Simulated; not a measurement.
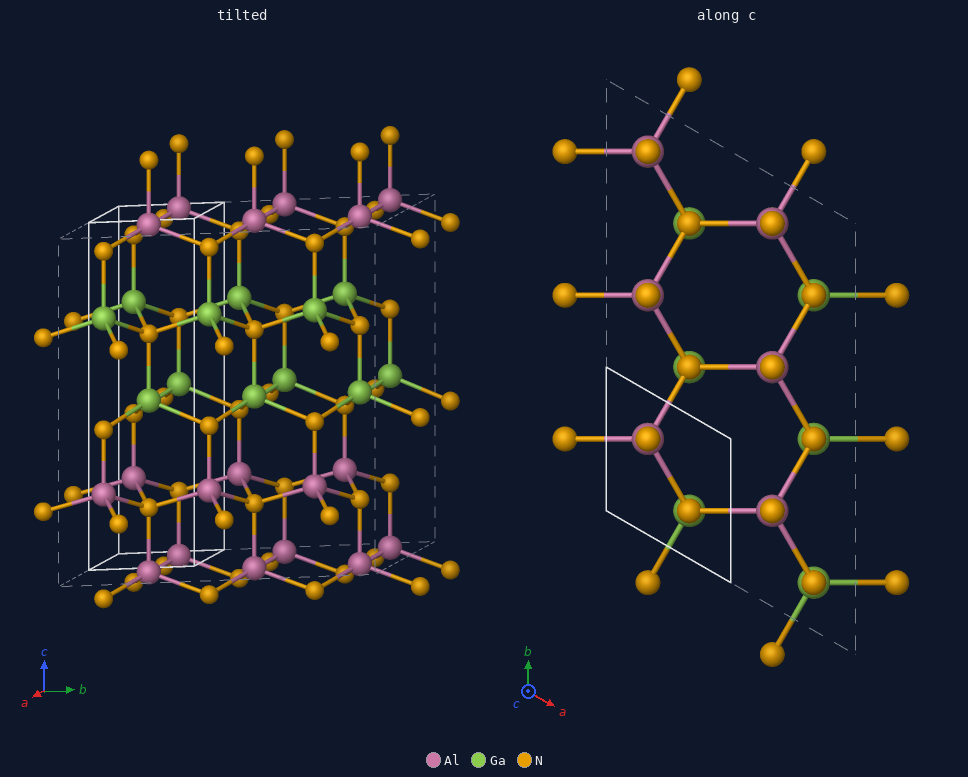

Structure drawing (ball-and-stick), viewed slightly off an axis and along the c axis. The drawing covers 2×3×1 cells, and the solid lines enclose one conventional unit cell. Some atoms of the next cells are drawn as well.

AlGaN2, space group P3m1 (No. 156), a = 3.14 Å, b = 3.14 Å, c = 10.18 Å, α = 90.00°, β = 90.00°, γ = 120.00°.

Setup: unnamed code, difference of finished runs, DFT, PBE, plane waves, PAW; a kinetic-energy cutoff of 420 eV.

Is it conducting or gapped at this level?

A semiconductor at this level, with a gap of 2.78 eV.

The structure comes from a structure type filled with these elements by a generator (whether the compound takes this form wasn't checked). Earlier steps of the study, as a rule a relaxation of our own, may have changed the cell and positions, so they can lie some per cent off the listed ones. It was run through an electronic-structure code as a DFT input.
